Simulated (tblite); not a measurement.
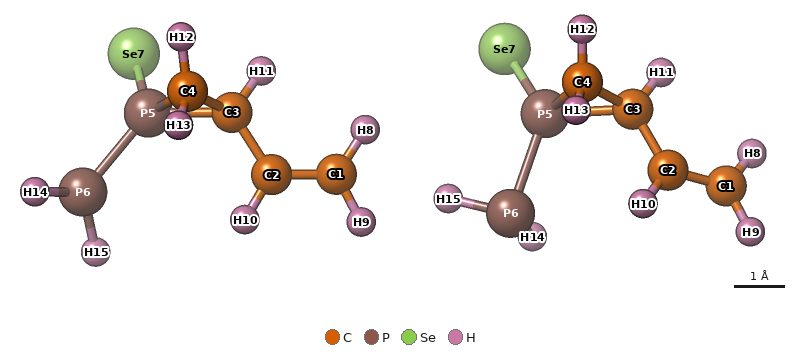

Two geometries of C4H8P2Se, drawn at one scale. One is the start of a relaxation, the other its converged end. A ball-and-stick model, seen face on.

Computed with GFN2-xTB geometry optimisation, gas phase in tblite. 

### Which of the two is the end point?

The right one is the relaxed one. After 199 geometry steps the energy has fallen by 2.359 eV. H14 moves most after the best rigid fit: 2.91 Å. By element the largest moves are H 2.91 Å, P 0.80 Å, Se 0.65 Å, C 0.33 Å. Some distances before and after: P5–P6 2.087 → 2.187 Å, C3–P5 1.765 → 1.858 Å, P5–Se7 2.042 → 2.115 Å, C4–H12 1.127 → 1.083 Å. Among the angles between lasting bonds that change: P5–P6–H15 121.0° → 91.0°, P5–P6–H14 118.9° → 91.7°, H14–P6–H15 117.8° → 92.2°. Among other motions, torsion angles change about C2–C3 by about 30°.
